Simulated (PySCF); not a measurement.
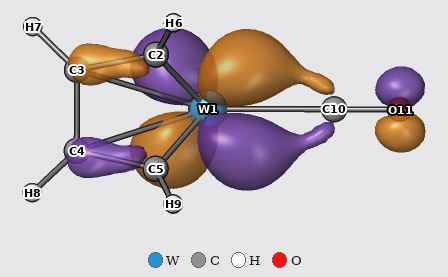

Figure 1: C$_{5}$H$_{4}$OW (charge +2, triplet). The HOMO (α) at ±0.15 Å⁻³ᐟ² (orange and purple are the two phases), seen across its widest extent.

Core potentials replace the inner electrons of W.

Level of theory: UKS BP86, W def2-SVP with ECP60, C def2-SVP, H def2-SVP, O def2-SVP; non-relativistic Hamiltonian with scalar-relativistic core potentials where named; density fitting (PySCF).

```xyz
11

W    -0.4300    0.4269   -0.1875
C     0.9872    0.4432    1.1835
C     0.0580    0.9716    2.2159
C    -0.9031   -0.0249    2.2389
C    -0.3677   -0.9579    1.2146
H     2.0709    0.1957    1.2519
H     0.1257    1.9286    2.7679
H    -1.8444   -0.1131    2.8146
H    -0.0795   -2.0301    1.2986
C     0.2852   -0.2962   -2.1010
O     0.7308   -0.7399   -3.0473
```

Q: Describe this orbital and give its energy.

A: By Hirshfeld shares it lies mainly on W1 (about 75 %) and C10 (about 5 %). Its energy is −16.51 eV.

The PySCF run behind this (11 atoms in its input) took 34 s (wall time) on 4 threads of Arm Neoverse V2. The host was shared, so the time is rough.
